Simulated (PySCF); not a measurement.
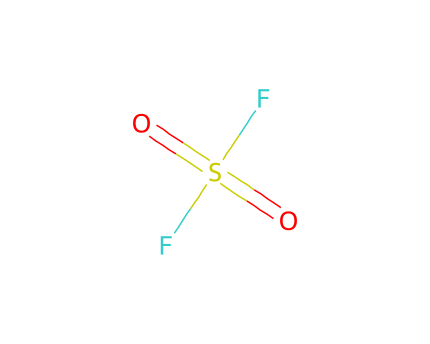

Structural formula above. The computed structure is the end point of a PBE0-D3(BJ)/def2-SVP optimisation. No frequency run is at hand to confirm it as a minimum.

Describe the 3D structure.

It has 5 atoms: 1 sulfur, 2 oxygen and 2 fluorine (SO₂F₂). SMILES: `O=S(=O)(F)F`.

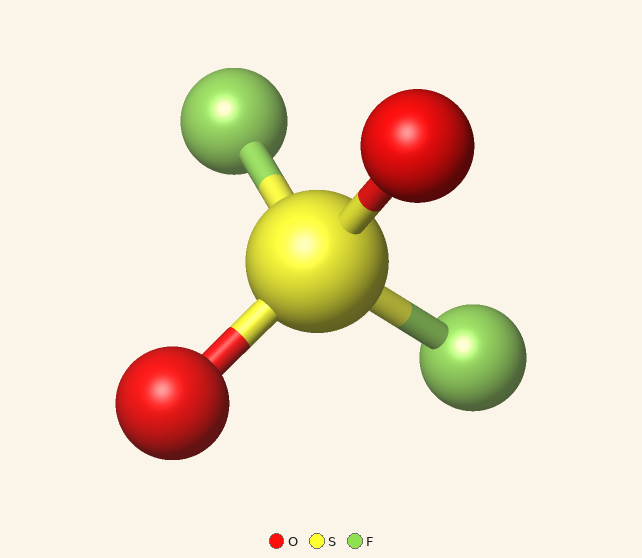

Run time: the PBE0-D3(BJ)/def2-SVP geometry optimisation behind this (5 atoms in its input) took 7.8 s (wall time) on one thread (processor not recorded).
